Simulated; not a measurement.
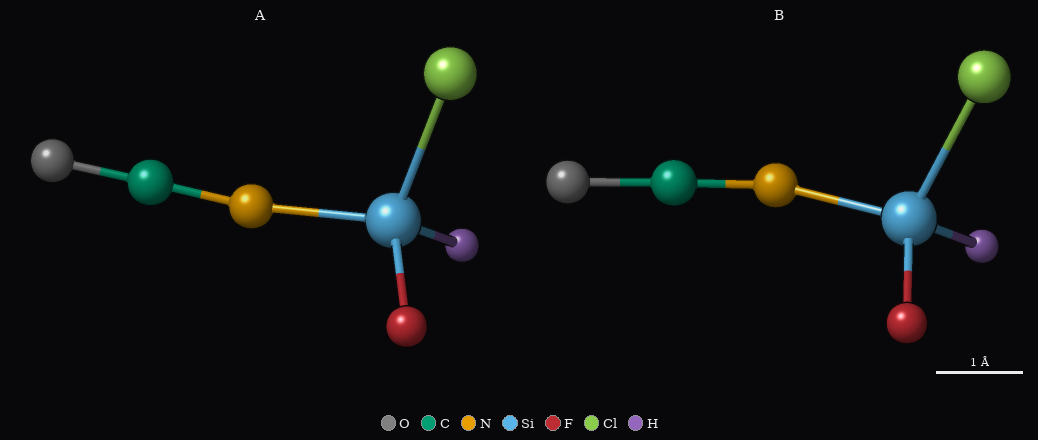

Two geometries of CHClFNOSi (coarse preliminary run), drawn at one scale. One is the start of a relaxation, the other its converged end. The picture is a ball-and-stick view, seen at a tilt.

Theory: RKS PBE-D4/def2-SVP. (force threshold 0.03 eV/Å; at most 200 steps)

Q: Which geometry has the lower energy?

A: Structure A is the relaxed one. The start comes from a force field. The largest move after the best rigid fit is that of the N atom, 0.30 Å. Largest moves by element: N 0.30 Å, O 0.28 Å, F 0.23 Å, Cl 0.18 Å, Si 0.07 Å, C 0.06 Å. Among the contacts that change: F–Si 1.543 → 1.625 Å, C–O 1.237 → 1.178 Å, H–Si 1.514 → 1.485 Å, C–N 1.190 → 1.213 Å. Bond angles that change, for instance: C–N–Si 155.0° → 168.8°, Cl–Si–H 105.8° → 111.0°, N–Si–H 106.1° → 110.6°. After 11 accepted moves (14 points after the start) the energy has fallen by 9.02 kcal/mol. The largest force component goes from 5.2 to 0.015 eV/Å. The line search rejected the trial steps at points 5, 11, 13 of the run, counted from 0. The run took of the order of 80 core-seconds on a shared host.
